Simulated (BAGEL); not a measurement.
# C3H3O2 (SMILES O=C1[CH]CO1): UHF/6-31G(d) (density fitting with qzvpp-jkfit, spherical functions)

Aim: the vertical ionisation energy of C3H3O2 at UHF/6-31G* (density fitting with qzvpp-jkfit, spherical functions), from 2 runs. 

The results are computed with BAGEL 1.2.2.

1 further run of the same task is left out (set aside as unsound or not needed). Runs told in other sessions of the task aren't counted.

## Step 1: Starting point

C3H3O2: 8 atoms, total charge 0, spin state doublet. As SMILES, `O=C1[CH]CO1`. Geometry: relaxed at GFN2-xTB.

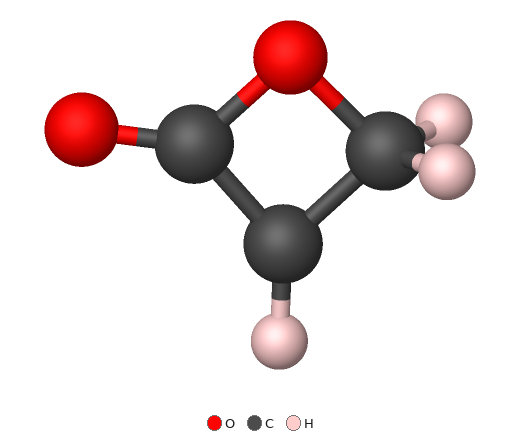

Viewed from a chosen angle; oxygen red, carbon dark grey, hydrogen pink.

## Step 2: A single-point energy at UHF/6-31G(d) (density fitting with qzvpp-jkfit, spherical functions)

input.json

```json
{ "bagel" : [

{
  "title" : "molecule",
  "basis" : "6-31gs.json",
  "df_basis" : "qzvpp-jkfit",
  "angstrom" : true,
  "geometry" : [
    { "atom" : "O", "xyz" : [   -0.477200,    2.120610,    0.892250 ] },
    { "atom" : "C", "xyz" : [   -0.270880,    1.057870,    0.382660 ] },
    { "atom" : "C", "xyz" : [    0.437360,   -0.165540,    0.688120 ] },
    { "atom" : "C", "xyz" : [   -0.030730,   -0.669940,   -0.622690 ] },
    { "atom" : "O", "xyz" : [   -0.705170,    0.581300,   -0.846300 ] },
    { "atom" : "H", "xyz" : [    1.036650,   -0.552950,    1.485290 ] },
    { "atom" : "H", "xyz" : [    0.740130,   -0.859130,   -1.377420 ] },
    { "atom" : "H", "xyz" : [   -0.730170,   -1.512230,   -0.601910 ] }
  ]
},
{ "title" : "uhf", "nopen" : 1 },
{ "title" : "print", "file" : "orbitals.molden", "orbitals" : true }

]}
```

The basis set 6-31G* is read from a file made from the Basis Set Exchange's data (not shown).

Run with:

```bash
$ BAGEL_NUM_THREADS=1 BAGEL input.json > input.out
```

What it wrote:

```text
* using 1 threads per process

  ===============================================================
  ===============================================================

  *** Geometry ***

  { "atom" : "O", "xyz" : [     -0.901777,      4.007372,      1.686108 ] },
  { "atom" : "C", "xyz" : [     -0.511889,      1.999085,      0.723123 ] },
  { "atom" : "C", "xyz" : [      0.826491,     -0.312825,      1.300358 ] },
  { "atom" : "C", "xyz" : [     -0.058071,     -1.266003,     -1.176714 ] },
  { "atom" : "O", "xyz" : [     -1.332578,      1.098498,     -1.599275 ] },
  { "atom" : "H", "xyz" : [      1.958985,     -1.044924,      2.806791 ] },
  { "atom" : "H", "xyz" : [      1.398643,     -1.623520,     -2.602947 ] },
  { "atom" : "H", "xyz" : [     -1.379821,     -2.857701,     -1.137445 ] },

  Number of auxiliary basis functions:      433

  Since a DF basis is specified, we compute 2- and 3-index integrals:
    o Being stored without compression. Storage requirement is 0.020 GB

  Number of basis functions:       76
  Number of electrons      :       37

    * METHOD: MOLECULE                             0.19

  *** Open-shell HF ***

  === Nuclear Repulsion ===
   163.9285494973

      * DIIS with orbital gradients will be used.

  === UHF iteration (6-31gs.json) ===
      0       -264.73816315          0.04628929           0.10
      1       -264.88837515          0.03484782           0.11
      2       -264.94429679          0.02521996           0.11
      3       -265.00366650          0.00179354           0.11
      4       -265.00523222          0.00100240           0.10
      5       -265.00574922          0.00045671           0.10
      6       -265.00608452          0.00023565           0.11
      7       -265.00625944          0.00017175           0.10
      8       -265.00640868          0.00011677           0.10
      9       -265.00651796          0.00008972           0.10
     10       -265.00661026          0.00004495           0.10
     11       -265.00663586          0.00002420           0.11
     12       -265.00663660          0.00000946           0.10
     13       -265.00663749          0.00000490           0.10
     14       -265.00663800          0.00000275           0.10
     15       -265.00663807          0.00000106           0.10
     16       -265.00663810          0.00000042           0.10
     17       -265.00663811          0.00000024           0.10
     18       -265.00663811          0.00000015           0.10
     19       -265.00663811          0.00000006           0.10
     20       -265.00663811          0.00000003           0.10
     21       -265.00663811          0.00000001           0.10
     22       -265.00663811          0.00000001           0.10
    * SCF iteration converged.

    * S^2 (UHF) is 0.8019

    * Permanent dipole moment:
           (   -0.773107,     1.678254,    -0.043871) a.u.

    * METHOD: UHF                                  2.52

    * METHOD: PRINT                                0.01

  ===============================================================
```

It took 2.9 s on 1 thread of Arm Neoverse V2, shared host.

## Step 3: The singlet cation at the same level

job.json

```json
{ "bagel": [

{
  "title": "molecule",
  "basis": "6-31gs.json",
  "df_basis": "qzvpp-jkfit",
  "angstrom": true,
  "geometry": [
    { "atom": "O", "xyz": [   -0.477200,    2.120610,    0.892250 ] },
    { "atom": "C", "xyz": [   -0.270880,    1.057870,    0.382660 ] },
    { "atom": "C", "xyz": [    0.437360,   -0.165540,    0.688120 ] },
    { "atom": "C", "xyz": [   -0.030730,   -0.669940,   -0.622690 ] },
    { "atom": "O", "xyz": [   -0.705170,    0.581300,   -0.846300 ] },
    { "atom": "H", "xyz": [    1.036650,   -0.552950,    1.485290 ] },
    { "atom": "H", "xyz": [    0.740130,   -0.859130,   -1.377420 ] },
    { "atom": "H", "xyz": [   -0.730170,   -1.512230,   -0.601910 ] }
  ]
},
{ "title": "hf", "charge": 1 },
{ "title": "print", "file": "orbitals.molden", "orbitals": true }

]}
```

The basis set 6-31G* is read from a file made from the Basis Set Exchange's data (not shown).

Run with:

```bash
$ BAGEL_NUM_THREADS=1 BAGEL job.json > job.out
```

What it wrote:

```text
* using 1 threads per process

  ===============================================================
  ===============================================================

  *** Geometry ***

  { "atom" : "O", "xyz" : [     -0.901777,      4.007372,      1.686108 ] },
  { "atom" : "C", "xyz" : [     -0.511889,      1.999085,      0.723123 ] },
  { "atom" : "C", "xyz" : [      0.826491,     -0.312825,      1.300358 ] },
  { "atom" : "C", "xyz" : [     -0.058071,     -1.266003,     -1.176714 ] },
  { "atom" : "O", "xyz" : [     -1.332578,      1.098498,     -1.599275 ] },
  { "atom" : "H", "xyz" : [      1.958985,     -1.044924,      2.806791 ] },
  { "atom" : "H", "xyz" : [      1.398643,     -1.623520,     -2.602947 ] },
  { "atom" : "H", "xyz" : [     -1.379821,     -2.857701,     -1.137445 ] },

  Number of auxiliary basis functions:      433

  Since a DF basis is specified, we compute 2- and 3-index integrals:
    o Being stored without compression. Storage requirement is 0.020 GB

  Number of basis functions:       76
  Number of electrons      :       37

    * METHOD: MOLECULE                             0.19

  *** RHF ***

  === Nuclear Repulsion ===
   163.9285494973

      * DIIS with orbital gradients will be used.

  === RHF iteration (6-31gs.json) ===
      0       -264.32662593          0.02786961           0.05
      1       -264.44360479          0.02471309           0.05
      2       -264.63889948          0.00305253           0.05
      3       -264.64370221          0.00191870           0.05
      4       -264.64546860          0.00046973           0.05
      5       -264.64579978          0.00018615           0.05
      6       -264.64584432          0.00005541           0.05
      7       -264.64584868          0.00002574           0.05
      8       -264.64584968          0.00000893           0.05
      9       -264.64584983          0.00000307           0.05
     10       -264.64584984          0.00000230           0.05
     11       -264.64584984          0.00000071           0.05
     12       -264.64584984          0.00000034           0.05
     13       -264.64584984          0.00000014           0.05
     14       -264.64584984          0.00000007           0.05
     15       -264.64584984          0.00000002           0.05
     16       -264.64584984          0.00000001           0.05
    * SCF iteration converged.

    * Permanent dipole moment:
           (   -1.457161,     2.517618,    -0.630930) a.u.

    * METHOD: HF                                   0.96

    * METHOD: PRINT                                0.01

  ===============================================================
```

It took 1.3 s on 1 thread of Arm Neoverse V2, shared host.

## Step 4: Outcome

Level: UHF/6-31G* (density fitting with qzvpp-jkfit, spherical functions).

```
                                          quantity          value
                      doublet C3H3O2: total energy  -265.00664 Eh
                     doublet C3H3O2: dipole moment         4.70 D
                              doublet C3H3O2: ⟨S²⟩          0.802
                      singlet cation: total energy  -264.64585 Eh
                       singlet cation: HOMO energy      -19.05 eV
                       singlet cation: LUMO energy       -8.30 eV
                     singlet cation: HOMO–LUMO gap       10.76 eV
vertical ionisation energy (to the singlet cation)       9.818 eV
```

Removing an electron at fixed nuclei costs 9.82 eV (947 kJ/mol).
